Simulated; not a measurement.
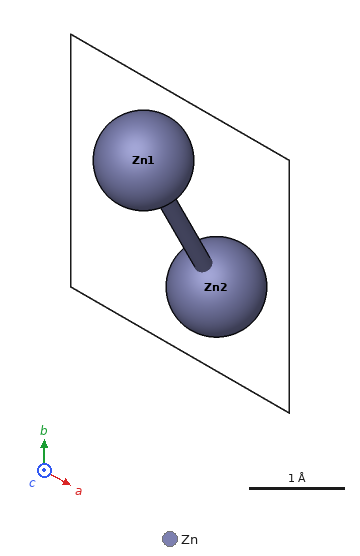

Fig. 1: The structure (ball-and-stick view of the cell of the calculation, along the c axis; atoms are numbered from 1 in the order of the input).

# Single-point calculation, with input and output: Zn

- system: Zn (P6₃/mmc, 2 atoms in the cell)
- method: DFT, r2SCAN, plane waves, PAW, no spin polarisation

Figures and captions count atoms from 1; the log counts them from 0 in places.

### Input file
```yaml
crystal:
  lattice:
    - [2.660001180602, 0.0, 0.0]
    - [-1.330000590301, 2.303628596498, 0.0]
    - [0.0, 0.0, 4.9369621911]
  atoms:
    - { symbol: Zn, position: [0.3333333333333, 0.6666666666667, 0.75] }
    - { symbol: Zn, position: [0.6666666666667, 0.3333333333333, 0.25] }
basis:
  ecutwfc: 420
  ecutrho_ratio: 4
kpoints:
  mp_grid: { grid: [14, 14, 8] }
hamiltonian:
  xc: r2scan
scf:
  occupations: { method: gaussian, width: 0.05 }
output:
  forces: true
  stress: true
accuracy: medium
```

Machine: 4 threads of AMD EPYC (Zen 3), 189 GiB of memory available, shared host.

Run as:
```bash
dft run input.yaml --threads 4 --pin off --max-ram 9216MiB --backend cpu --events-out ev --progress --plain --runs-dir out
```

### Output
```
Warning: basis.ecutwfc = 420 eV is below the records' recommended 500 eV, and the density's cutoff is lower with it unless basis.ecutrho_ratio is high enough to keep the records' density cutoff: compare with a run at a higher cutoff
Warning: basis.ecutrho_ratio = 4 (ecutrho = 1680 eV) is below the records' recommended 2000 eV
Engine: dft, x86_64-unknown-linux-gnu
Pseudopotentials: kind: paw
Pseudopotential: Zn, paw, valence charge 12, recommended cutoff 500 eV (meta_gga), Zn.paw
Functional definition: r2SCAN
  parameter k0 = 0.174
  parameter k1 = 0.065
  parameter a1 = 4.9479
  exchange = r2scan_x(k0 = k0, k1 = k1, a1 = a1)
  correlation = r2scan_c
Crystal: 2 atoms, lattice volume = 30.252 Å³
Basis set: ecut = 420 eV, 587 PW (Γ), exchange–correlation on 72×72×144 points (64 copies of the dense FFT grid, shifted against one another)
Bands: 16, of which v1, the nominal top of the filled ones, is band 12 counted from 1 (11 counted from 0)
Symmetry: 24 space group operations
Space group: P63/mmc (ITA 194), of the structure as read, at distance tolerance 3.1e-5 Å
k-points: 120 of 1568
Non-local potential: Zn, projectors of the file, l = 0: 2, l = 1: 2, l = 2: 3, l = 3: 1
PAW form: soft (Blöchl's): semilocal exchange-correlation on the pseudo side does not see the compensation charge
PAW frozen core: Zn, regenerated for the run's functional (the file was generated under x = pbe(κ = 0.804, μ = 0.2195149727645171), c = pbe(β = 0.06672455060314922))
PAW one-centre angular grid: Zn, 590 points (default); XC on 261 of its mesh's 2673 points in the sphere
Initial density: superposition of atomic densities (neutral atoms: chi_scale 0, normalization atom), corrected by the library's trained network
Initial wavefunctions: pseudopotential atomic-orbital guess
Functional: x = r2scan, c = r2scan; τ floored in thin density (d = 2e-4 eV/Å³)
SCF iter   1: F=—  HF=-6651.329673 eV  |F-HF|=—  |Δ(HF+E_count)|=         —  Δρ=2.25e-2  dr2=7.48e-2  dr2_τ=2.14e-3  ethr=1.77e-3  ⟨swp⟩=5.3  Hψ=9746  notcnv=0
preconditioner: auto → none  [insulator: Δε(μ)=0.079 eV  Ē_g=13.994 eV  σ=0.050 eV  W_gap=0.74  n_scr=4 (ndim 8)  ℏωp=33.1 eV  f_vac=0.000  D(μ)=0.28/eV (n_scr^D=2)  ε∞_Penn≈6.6]
SCF iter   2: F=—  HF=-6651.320002 eV  |F-HF|=—  |Δ(HF+E_count)|=   9.67e-3  Δρ=8.61e-3  dr2=1.41e-2  dr2_τ=4.28e-4  ethr=3.12e-4  ⟨swp⟩=2.8  Hψ=5016  notcnv=0  defer=7
SCF iter   3: F=—  HF=-6651.310222 eV  |F-HF|=—  |Δ(HF+E_count)|=   9.78e-3  Δρ=2.32e-3  dr2=5.94e-4  dr2_τ=3.37e-6  ethr=5.88e-5  ⟨swp⟩=2.0  Hψ=3805  notcnv=0  defer=7
SCF iter   4: F=—  HF=-6651.310523 eV  |F-HF|=—  |Δ(HF+E_count)|=   3.01e-4  Δρ=1.82e-4  dr2=1.28e-5  dr2_τ=2.80e-7  ethr=2.48e-6  ⟨swp⟩=2.0  Hψ=3459  notcnv=0  defer=7
SCF iter   5: F=—  HF=-6651.310531 eV  |F-HF|=—  |Δ(HF+E_count)|=   7.54e-6  Δρ=9.51e-5  dr2=3.31e-6  dr2_τ=2.11e-8  ethr=5.32e-8  ⟨swp⟩=2.1  Hψ=3339  notcnv=0  defer=7
SCF iter   6: F=-6651.310535 eV  HF=-6651.310535 eV  |F-HF|=5.09e-8  |Δ(HF+E_count)|=   4.31e-6  Δρ=9.77e-6  dr2=2.34e-8  dr2_τ=6.20e-10  ethr=4.17e-10  ⟨swp⟩=3.9  Hψ=9641  notcnv=0
SCF 1 converged in 6 iterations: F = -6651.310535 eV  dr2 = 2.34e-8
  greatest PAW one-centre occupation: 0.981 electrons in one spin orbital (limit 2), on the Zn atom at site 1 (counted from 0), in its partial waves of l = 2
```

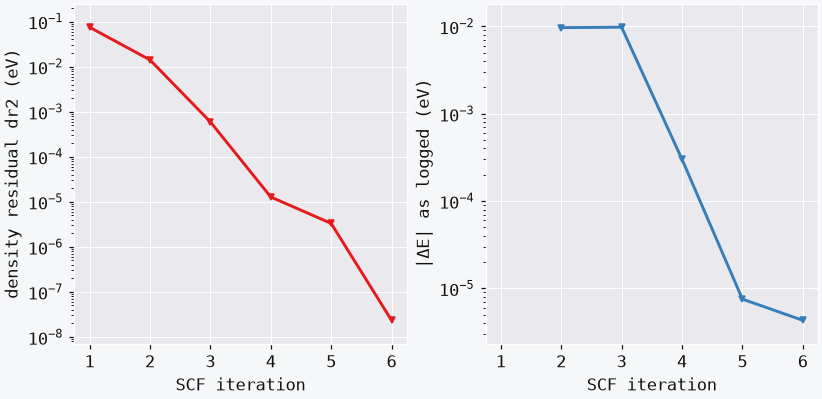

Fig. 2: Convergence of the self-consistent field: density residual dr2 and size of the energy change against the SCF iteration. The residual falls at every step.

```
SCF converged after 6 iterations
Free energy (F): -6651.310535 eV
Harris-Foulkes:  -6651.310535 eV  (|F-HF|=5.09e-8)
Internal energy: -6651.310197 eV  (E = F + TS)
E sigma→0 (E₀):  -6651.310366 eV
Entropy (-TS):   -0.000338 eV (-0.169 meV/atom)
Fermi energy:    10.969606 eV
--- Per-component energies (eV) ---
  E_band       = 89.036878
  E_kinetic    = 260.745224
  E_local      = -3075.883022  (includes V_loc(G=0)·N_el)
  E_nonlocal   = 1226.763922
  E_hartree    = 1293.517376
  E_xc         = -248.812253
  E_vxc        = -109.078229  (∫ρ·V_xc dr)
  E_paw        = -3692.012933  (= ΣΔE_a)
  E_vpaw       = -806.907890  (= ΣTr[D̂ρ^β])
  E_aug_tail   = -0.000746  (compensation charges beyond the density's cutoff)
  E_vtau       = 6.361357  (kinetic-family band-sum trace: ∫τ·v_τ [+ j·A + Jᵃ·Aᵃ] dr)
  E_ewald      = -2415.262528
  E_core_change = -0.365237  (= ΣΔE_core)
  E_smearing   = -0.000338  (= −TS)
  E_closure    = 0.000000  (closes the sum)
  Σ components = -6651.310535   (vs F -6651.310535, Δ=0.00e0)
--- Forces (eV/Å), atoms counted from 1 ---
  atom   1  Zn     0.00000000     0.00000000     0.00000000
  atom   2  Zn     0.00000000    -0.00000000     0.00000000
  max |Σ_I F_I| component: 3.70e-17 eV/Å
--- Stress (GPa, compression-positive) ---
       -3.679778       0.000000       0.000000
       -0.000000      -3.679778       0.000000
        0.000000       0.000000      -5.110564
  P = ⅓ Tr σ = -4.1567 GPa (-41.567 kbar)
```

### Summary

- outcome: converged
- space group (tolerance 0.01 Å): P6₃/mmc (194)
- electrons treated: 24
- free energy: −6651.3105 eV
- Fermi energy: 10.970 eV
- pressure: −4.16 GPa
- largest force (length of the vector): under 0.001 eV/Å
- wall time: 4.7 s (CPU time 12 s)
- peak memory: 0.42 GiB

### Notes

Settings chosen away from the usual ones: accuracy = "medium", hamiltonian.xc = "r2scan". The program warns: the cutoff is below the recommended one.
